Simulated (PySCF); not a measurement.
Single-point calculation, with input and output: C$_{2}$H$_{5}$I

- system: C$_{2}$H$_{5}$I, multiplicity 3
- method: BHLYP/def2-SVP, UKS, core potentials def2-svp (PySCF 2.14.0)

The geometry is that of the parent species in another charge or spin state. The geometry comes from this level: PBE0-D4/def2-TZVP.

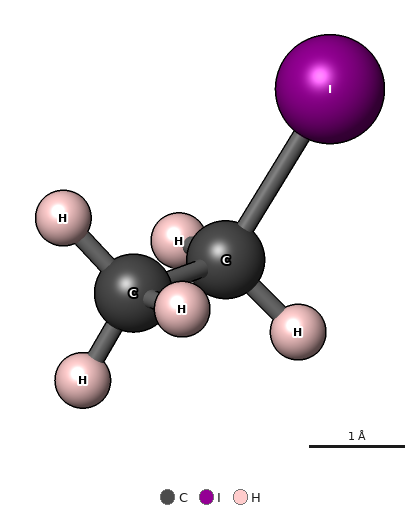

The structure (ball-and-stick view, seen at a tilt).

Input file (job.py):
```python
from pyscf import gto, dft

system = gto.M(
    atom='start.xyz',
    basis='def2-svp',
    ecp={'I': 'def2-svp'},
    spin=2,
    verbose=3,
    max_memory=1860,
    charge=0,
)

myscf = dft.UKS(system)
myscf.xc = 'bhandhlyp'
myscf.conv_tol = 1e-10
myscf.grids.level = 5
myscf.kernel()
if not myscf.converged:
    myscf = myscf.newton().run(myscf.mo_coeff, myscf.mo_occ)

energy = myscf.e_tot
print('Final energy', energy)
```

File start.xyz:
```
8

C     -0.500190     0.582180    -0.299820
C      0.252650    -0.633920     0.174030
I      2.115470    -0.115950     1.112190
H     -1.438760     0.268350    -0.769010
H      0.074520     1.146430    -1.035610
H     -0.741840     1.250300     0.527990
H      0.528870    -1.300840    -0.639770
H     -0.290720    -1.196550     0.930020
```

Launch command:
```bash
OMP_NUM_THREADS=1 python job.py
```

What the program printed:
```
WARN: HOMO -0.609468263903928 >= LUMO -0.714848480552119

WARN: HOMO -0.104955527207203 >= LUMO -0.275520526633537

WARN: HOMO -0.0962497523245283 >= LUMO -0.154137259088639

WARN: HOMO -0.13222483671122 >= LUMO -0.166781569108489

WARN: HOMO -0.134188491260053 >= LUMO -0.164030743775772

WARN: HOMO -0.137375407236977 >= LUMO -0.161860647011446

WARN: HOMO -0.137177903272594 >= LUMO -0.161048586696367

WARN: HOMO -0.137329173367295 >= LUMO -0.161139987332529

WARN: HOMO -0.137354720470116 >= LUMO -0.161155174343605

WARN: HOMO -0.137363578780391 >= LUMO -0.161148120913436

WARN: HOMO -0.137365702210747 >= LUMO -0.161147310328307

WARN: HOMO -0.13736498911538 >= LUMO -0.161146735537118

WARN: HOMO -0.137365069612446 >= LUMO -0.161147039653713

converged SCF energy = -376.590099511348  <S^2> = 2.0068525  2S+1 = 3.0045649
Final energy -376.5900995113476
```

Results in brief:

| quantity | value |
| --- | --- |
| outcome | converged |
| total energy | −376.590100 hartree |
| basis functions | 79 |
| ⟨S²⟩ | 2.007 |
| dipole moment | 0.32 D |
| hardware | 1 thread of Arm Neoverse V1, 24 GiB of memory available, shared host |
| wall time | 34 s |
| peak memory | 0.42 GiB |
